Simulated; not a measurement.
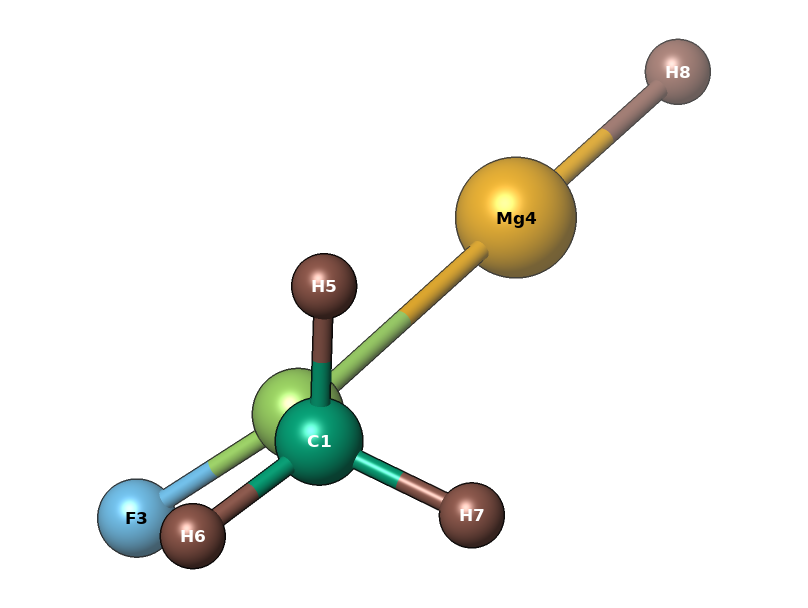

B2 lies behind C1. The molecule seen nearly along the C1–B2 bond, C1 in front. Atoms fade into the background with distance from the viewer. The geometry was computed by an optimisation with PBE0-D4/def2-TZVP. No frequency run is at hand to confirm it as a minimum.

> What is the torsion angle H5–C1–B2–Mg4? The sign is positive where the front bond must turn clockwise to cover the back bond.

54°, synclinal (gauche).

Cost: a run of the PBE0-D4/def2-TZVP calculation behind this (8 atoms in its input) took 22 s of wall time on 2 threads of Arm Neoverse V1. The host was shared, so the time is rough. The program was a development build.
